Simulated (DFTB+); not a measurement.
SnB$_{2}$H$_{5}$Cl: energy and gradient calculation

- system: SnB$_{2}$H$_{5}$Cl
- method: GFN2-xTB, R-SCC, dispersion built in, COSMO solvent dmso (DFTB+ 25.1)

The geometry comes from this level: GFN2-xTB.

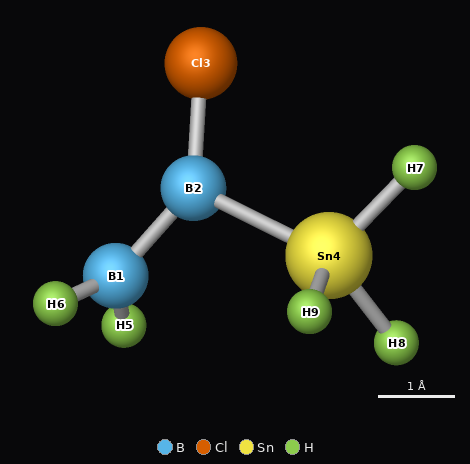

The structure (ball-and-stick view, seen at a tilt; atoms are numbered from 1 in the order of the input). Sticks mark near contacts. Bond lengths as drawn: B–B 1.60 Å, B–Cl 1.68 Å, B–H 1.17 Å, B–Sn 2.28 Å and H–Sn 1.68 Å.

## Input file (dftb_in.hsd)
```
# GFN2-XTB energy and gradient
Geometry = GenFormat {
  9 C
  B Cl Sn H
     1  1     -0.279680      1.762270     -0.437940
     2  1      0.824570      0.611040     -0.343860
     3  2      2.468810      0.456050     -0.653770
     4  3     -0.161240     -1.308270      0.405340
     5  4     -0.972970      1.879290     -1.375700
     6  4     -0.573440      2.422870      0.484020
     7  4      0.942590     -2.565550      0.494830
     8  4     -1.403530     -1.964050     -0.508650
     9  4     -0.845120     -1.293650      1.935730
}

Hamiltonian = xTB {
  Method = "GFN2-xTB"
  Solvation = Cosmo {
    Solvent = fromName {
      "dmso"
    }
    RadiiScaling = {
      B = 1.1
      Cl = 1.1
      Sn = 1.1
      H = 1.1
    }
    AngularGrid = 110
    FreeEnergyShift [kcal/mol] = 0.0
    Solver = DomainDecomposition {
      MaxMoment = 10
      Accuracy = 1e-08
    }
  }
}

Analysis = {
  PrintForces = Yes
}

Options = {
  WriteResultsTag = Yes
}

InputVersion = 25.1
```

Hardware: 1 thread of AMD EPYC (Zen 3), 32 GiB of memory available, shared host.

Launched with:
```bash
dftb+ > run.log
```

## The program's output
```
|  DFTB+ development version (commit: a23bfb2)

Reading input file 'dftb_in.hsd'
Parser version: 14

--------------------------------------------------------------------------------

Processed input in HSD format written to 'dftb_pin.hsd'

Starting initialization...
--------------------------------------------------------------------------------
OpenMP threads:              1
Chosen random seed:          237620069
Current stacksize:           unlimited
Mode:                        Static calculation
Self consistent charges:     Yes
SCC-tolerance:                 0.100000E-04
Max. scc iterations:                    100
Shell resolved Hubbard:      Yes
Spin polarisation:           No
Nr. of up electrons:            11.000000
Nr. of down electrons:          11.000000
Periodic boundaries:         No
Electronic solver:           Relatively robust
Mixer:                       Broyden mixer
Mixing parameter:                  0.200000
Nr. of chrg. vec. in memory:            100
Max. SCC-cycles:                        100
tblite library version:      0.3.0
-> parametrization:          GFN2-xTB
-> repulsion:                Yes
-> dispersion:               Yes
-> halogen bonding:          No
-> electrostatics:           Yes
   -> isotropic:             Yes
   -> anisotropic:           Yes
   -> third-order:           Yes
Electronic temperature:              0.950045E-03 H      0.258520E-01 eV
Initial charges:             Set automatically (system chrg:   0.000E+00)
Included shells:             B:  s, p
                            Cl:  s, p, d
                            Sn:  s, p, d
                             H:  s
Solvation:                   conductor like screening model
Dielectric constant:           4.720000E+01
Free energy shift:             0.000000E+00 H      0.000000E+00 eV
Grid points:                   9.900000E+02 total           110 per atom
Solver:                      domain decomposition
SASA model:                  No
Solvated fields rescaled:    Yes
Extra options:
                             Mulliken analysis
                             Force calculation
Force type                   original

--------------------------------------------------------------------------------

***  Geometry step: 0

 iSCC Total electronic   Diff electronic      SCC error
    1   -0.11615556E+02    0.00000000E+00    0.13515477E+01
    2   -0.11674391E+02   -0.11615556E+02    0.10604548E+01
    3   -0.11672440E+02   -0.58835208E-01    0.97942287E+00
    4   -0.11691025E+02    0.19506768E-02    0.49670678E+00
    5   -0.11694266E+02   -0.18584843E-01    0.34992618E+00
    6   -0.11694885E+02   -0.32411395E-02    0.23689990E+00
    7   -0.11695390E+02   -0.61838378E-03    0.66228608E-01
    8   -0.11695488E+02   -0.50515749E-03    0.23602788E-01
    9   -0.11695589E+02   -0.97839364E-04    0.25402449E-01
   10   -0.11695626E+02   -0.10151432E-03    0.11515971E-01
   11   -0.11695683E+02   -0.36460859E-04    0.65446652E-02
   12   -0.11695735E+02   -0.57279469E-04    0.58652920E-02
   13   -0.11695764E+02   -0.52411544E-04    0.35230864E-02
   14   -0.11695767E+02   -0.28603021E-04    0.14794295E-03
   15   -0.11695768E+02   -0.31898233E-05    0.22292571E-03
   16   -0.11695768E+02   -0.96368643E-06    0.80702917E-04
   17   -0.11695768E+02   -0.11843506E-06    0.12344951E-04
   18   -0.11695768E+02    0.13549132E-06    0.51917082E-05

Total Energy:                      -11.6432358760 H         -316.8286 eV
Extrapolated to 0K:                -11.6432358760 H         -316.8286 eV
Total Mermin free energy:          -11.6432358760 H         -316.8286 eV
Force related energy:              -11.6432358760 H         -316.8286 eV

Cavity information written to dftbp.cosmo

--------------------------------------------------------------------------------
--------------------------------------------------------------------------------
SCC                                    +       0.31 ( 96.1%)       0.33 ( 96.2%)
--------------------------------------------------------------------------------
Missing                                +       0.01 (  3.9%)       0.01 (  3.8%)
Total                                  =       0.32 (100.0%)       0.34 (100.0%)
--------------------------------------------------------------------------------
```

## File detailed.out
```
Fermi distribution function

Calculation with static geometry

********************************************************************************
 iSCC Total electronic   Diff electronic      SCC error
   18   -0.11695768E+02    0.13549132E-06    0.51917082E-05
********************************************************************************

 Total charge:     0.00000000

 Atomic gross charges (e)
 Atom           Charge
    1       0.16504383
    2       0.28202210
    3      -0.21991995
    4      -0.02421597
    5      -0.06577211
    6      -0.06547809
    7      -0.03352920
    8      -0.01906251
    9      -0.01908809

Nr. of electrons (up):     22.00000000
Atom populations (up)
 Atom       Population
    1       2.83495617
    2       2.71797790
    3       7.21991995
    4       4.02421597
    5       1.06577211
    6       1.06547809
    7       1.03352920
    8       1.01906251
    9       1.01908809

l-shell populations (up)
 Atom Sh.   l       Population
    1   1   0       0.94357477
    1   2   1       1.89138140
    2   1   0       0.93370805
    2   2   1       1.78426986
    3   1   0       1.97980496
    3   2   1       5.23742232
    3   3   2       0.00269267
    4   1   0       1.86369830
    4   2   1       2.14697201
    4   3   2       0.01354565
    5   1   0       1.06577211
    6   1   0       1.06547809
    7   1   0       1.03352920
    8   1   0       1.01906251
    9   1   0       1.01908809

Orbital populations (up)
 Atom Sh.   l   m       Population  Label
    1   1   0   0       0.94357477  s
    1   2   1  -1       0.46160278  p_y
    1   2   1   0       0.78748957  p_z
    1   2   1   1       0.64228905  p_x
    2   1   0   0       0.93370805  s
    2   2   1  -1       0.80018173  p_y
    2   2   1   0       0.36705677  p_z
    2   2   1   1       0.61703136  p_x
    3   1   0   0       1.97980496  s
    3   2   1  -1       1.92331458  p_y
    3   2   1   0       1.77422874  p_z
    3   2   1   1       1.53987900  p_x
    3   3   2  -2       0.00046160  d_xy
    3   3   2  -1       0.00078879  d_yz
    3   3   2   0       0.00002392  d_z2
    3   3   2   1       0.00100682  d_xz
    3   3   2   2       0.00041155  d_x2-y2
    4   1   0   0       1.86369830  s
    4   2   1  -1       0.72435942  p_y
    4   2   1   0       0.71701395  p_z
    4   2   1   1       0.70559865  p_x
    4   3   2  -2       0.01598904  d_xy
    4   3   2  -1       0.02771682  d_yz
    4   3   2   0      -0.01403871  d_z2
    4   3   2   1      -0.02323086  d_xz
    4   3   2   2       0.00710937  d_x2-y2
    5   1   0   0       1.06577211  s
    6   1   0   0       1.06547809  s
    7   1   0   0       1.03352920  s
    8   1   0   0       1.01906251  s
    9   1   0   0       1.01908809  s

Fermi level:                        -0.3255906799 H           -8.8598 eV
Band energy:                       -11.8429085974 H         -322.2619 eV
TS:                                  0.0000000000 H            0.0000 eV
Band free energy (E-TS):           -11.8429085974 H         -322.2619 eV
Extrapolated E(0K):                -11.8429085974 H         -322.2619 eV
Input / Output electrons (q):     22.0000000000     22.0000000000

Energy H0:                         -11.7279468832 H         -319.1337 eV
Energy SCC:                          0.0362976981 H            0.9877 eV
Solvation energy:                   -0.0041188392 H           -0.1121 eV
Total Electronic energy:           -11.6957680243 H         -318.2580 eV
Repulsive energy:                    0.0578044286 H            1.5729 eV
Total energy:                      -11.6432358760 H         -316.8286 eV
Extrapolated to 0:                 -11.6432358760 H         -316.8286 eV
Total Mermin free energy:          -11.6432358760 H         -316.8286 eV
Force related energy:              -11.6432358760 H         -316.8286 eV

Non-constrained calculation

SCC converged

Total Forces
    1     -0.000780680041      0.001096372708     -0.000451855776
    2     -0.003838832130     -0.000052920379      0.000805900408
    3      0.004125563025     -0.000662319472     -0.000663561739
    4      0.000281866619      0.002516198280     -0.000599302354
    5      0.000131471022      0.000200788854      0.000157430160
    6     -0.000058177682      0.000029794648     -0.000104314060
    7      0.000641242971     -0.001741031709      0.000409804783
    8     -0.000376490584     -0.000752037980     -0.000126046190
    9     -0.000125963200     -0.000634844951      0.000571944768

Maximal derivative component:        0.412556E-02 au

Dipole moment:    0.37523319    1.54681206   -0.51157849 au
Dipole moment:    0.95374772    3.93160441   -1.30030293 Debye
```

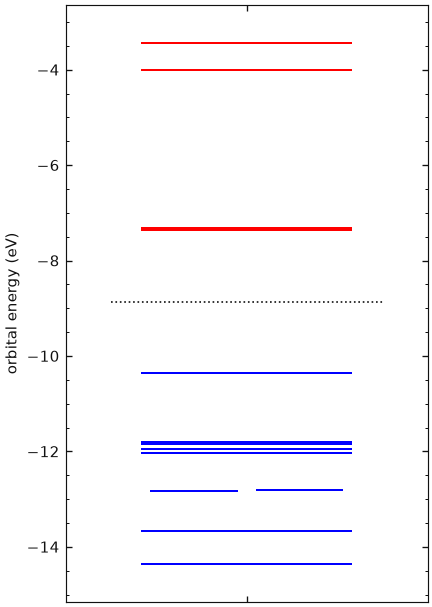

Orbital energies near the frontier; the dotted line parts filled from empty levels, and levels within 0.02 eV of each other stand side by side. Highest filled −10.36 eV, lowest empty −7.36 eV, 3.00 eV apart.

## Summary

```csv
quantity,value
outcome,converged
Mermin free energy,−11.643236 hartree
solvation energy,−0.004119 hartree
basis functions,31
largest force,0.218 eV/Å
HOMO,−10.36 eV
LUMO,−7.36 eV
dipole moment,4.25 D
peak memory,0.069 GiB
```

Settings chosen away from the usual ones: angular_grid.

The DFTB+ run behind this (9 atoms in its input) needed 0.4 s (wall time) on one thread of AMD EPYC 7R43 (Zen 3). The machine was shared, so the time is rough.
